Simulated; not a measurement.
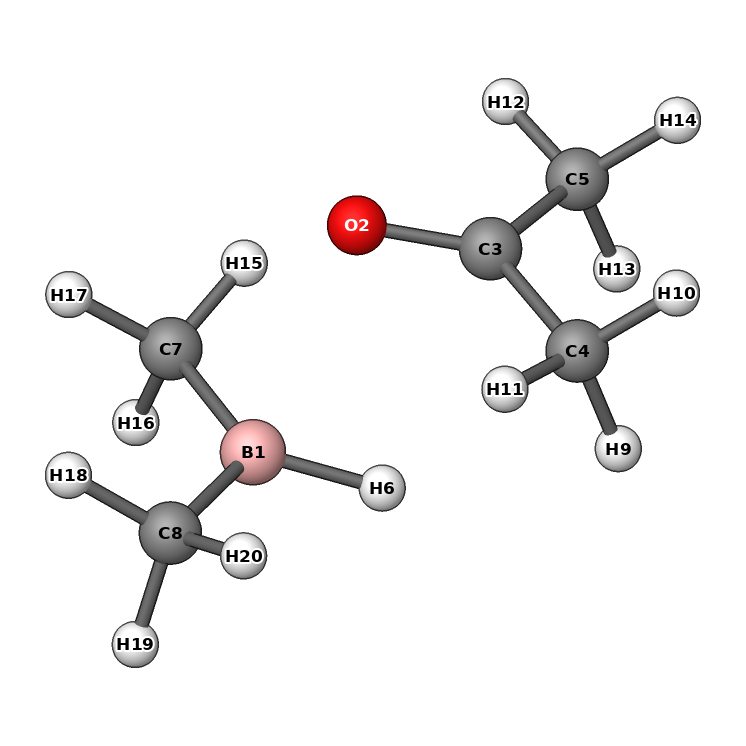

The questions are on Mulliken charges. The computed structure is the end point of a PBE0-D4/def2-TZVP optimisation. No frequency run is at hand to confirm it as a minimum. Method: RKS PBE0-D4/def2-TZVP.

List the Mulliken charges.

```csv
atom,value (e)
B1,0.04
O2,−0.30
C3,0.19
C4,−0.35
C5,−0.35
H6,−0.02
C7,−0.41
C8,−0.41
H9,0.14
H10,0.14
H11,0.14
H12,0.14
H13,0.14
H14,0.14
H15,0.12
H16,0.13
H17,0.13
H18,0.13
H19,0.13
H20,0.12
```

Mulliken values depend strongly on the basis set and can even reverse the polarity of a bond.

Timing: the PBE0-D4/def2-TZVP run behind this (20 atoms in its input) took 42 s of wall time on one NVIDIA H100 GPU, with 2 threads (processor not recorded). The GPU was shared with other jobs. The program was a development build.
